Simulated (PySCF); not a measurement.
## Electronic structure of C₅H₉ClOSi (SMILES C=CCC(=O)[SiH2]CCl) in real space

Input file:

```
{"job": {"kind": "nmr", "xc": "PBE0", "basis": "pcSseg-1"}, "charge": 0, "multiplicity": 1}
C     -2.320845     0.494342    -1.071026
C     -2.151812    -0.139169     0.074820
C     -1.219404    -1.295302     0.269261
C     -0.017871    -0.759336     1.024854
O      0.063535    -0.829535     2.228372
Si     1.362778     0.087741    -0.022891
C      2.551216     0.883380     1.233563
Cl     3.900587     1.662008     0.358950
H     -2.995755     1.327793    -1.163594
H     -1.805126     0.192572    -1.967957
H     -2.676277     0.179979     0.964977
H     -0.896655    -1.692407    -0.692395
H     -1.708451    -2.070519     0.861597
H      0.784620     1.103703    -0.899976
H      2.052272    -0.950929    -0.790701
H      2.993313     0.157028     1.912515
H      2.076876     1.660682     1.829394
```

Launched as:

```sh
OMP_NUM_THREADS=1 python probes_run.py task.json out
```

Geometry: GFN2-xTB.

All numbers below come from PBE0/pcSseg-1, SCF density, gas phase, non-relativistic in PySCF.

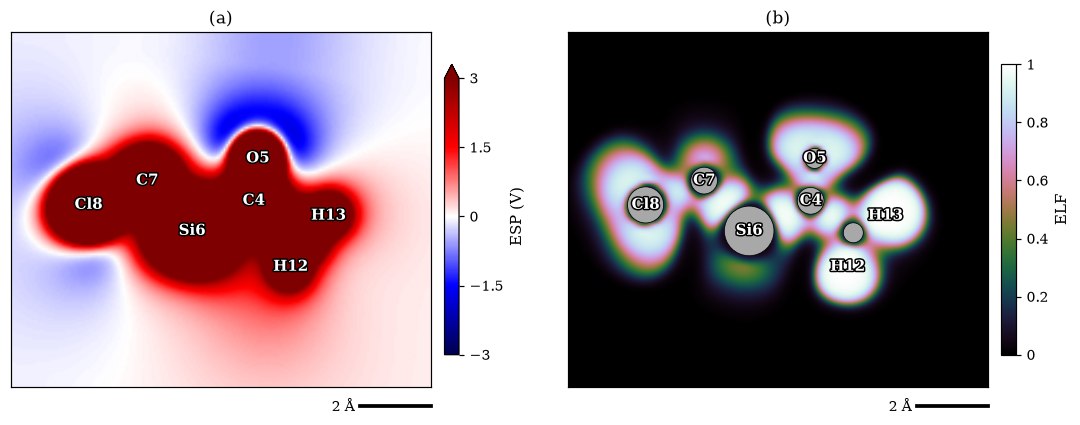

Figure 1. (a) molecular electrostatic potential; (b) ELF on the plane of atoms C4, Si6 and C7. Grey discs cover the atomic cores in the ELF map.

Q: What do the fields say about this system?

A: The section cuts through C, O, Si, Cl and H sites. C–O (1.21 Å): the ELF peaks at about 0.85 between the atoms; a short, multiple covalent bond. C–Cl (1.79 Å): the ELF peaks at about 0.90 between the atoms: a shared electron pair. C–Si (1.90 Å): the ELF peaks at about 0.95 between the atoms, as expected for a shared electron pair. The ELF also peaks beside Cl8 and O5, away from the bonds: lone-pair regions. In this plane, outside the dense part of the molecule, the potential is most negative (−1.7 V) near O5.

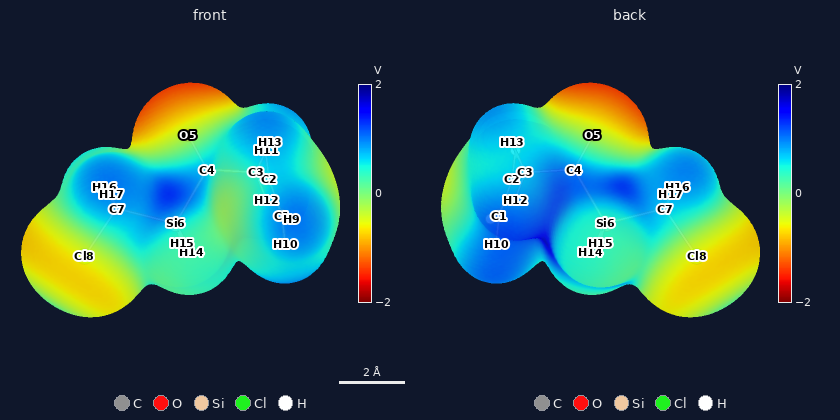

Figure 2. The molecular electrostatic potential painted on the density surface at 0.002 e/bohr³, seen from the front and from behind; red is negative and blue positive.

Q: Which sites attract a positive test charge, and which a negative one?

A: A positive charge is drawn to the negative regions and a negative charge to the positive ones. The most negative region (about −1.4 V) lies over O5, the most positive (about +1.6 V) over Si6. O5 is a likely acceptor of a hydrogen bond.

Cost: the PBE0/pcSseg-1 NMR shielding run behind this (17 atoms in its input) took 46 s on one thread of Arm Neoverse V1, with a peak memory of 0.85 GiB. The host was shared, so the time is rough.
